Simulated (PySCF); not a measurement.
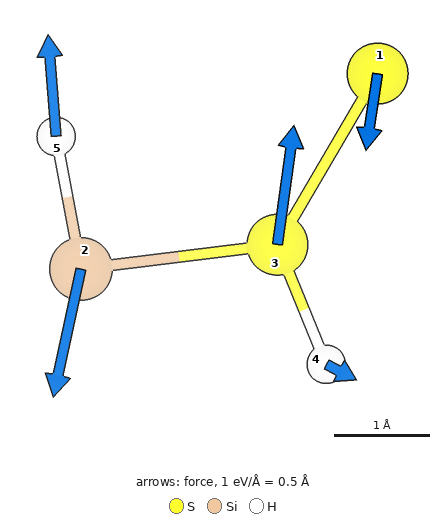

Starting geometry of SiH₂S₂ with the computed forces as blue arrows. Style: ball-and-stick. Shown face on.

Theory: PySCF 2.14.0, RKS PBE-D4/def2-SVP, density fitting. 

> What follows when this structure is relaxed?

It isn't relaxed: the largest force vector, on Si2, is 2.80 eV/Å. The final displacements follow the starting forces only in part (cosine between the two patterns 0.54). Over 7 geometry steps the energy falls by 44.5 kJ/mol. S1 moves most after the best rigid fit: 0.22 Å. By element the largest moves are S 0.22 Å, H 0.18 Å, Si 0.13 Å. Near-neighbour distances that change, for instance: S1–S3 2.100 → 1.978 Å, Si2–H5 1.420 → 1.540 Å, Si2–S3 2.096 → 2.156 Å, S3–H4 1.360 → 1.381 Å. Among the angles between lasting bonds that change: S1–S3–H4 127.4° → 111.9°, S1–S3–Si2 127.7° → 142.1°, S3–Si2–H5 93.3° → 87.2°. Cost: 40 s on 2 threads of Oxide Virtual Turin-like, on a shared host.
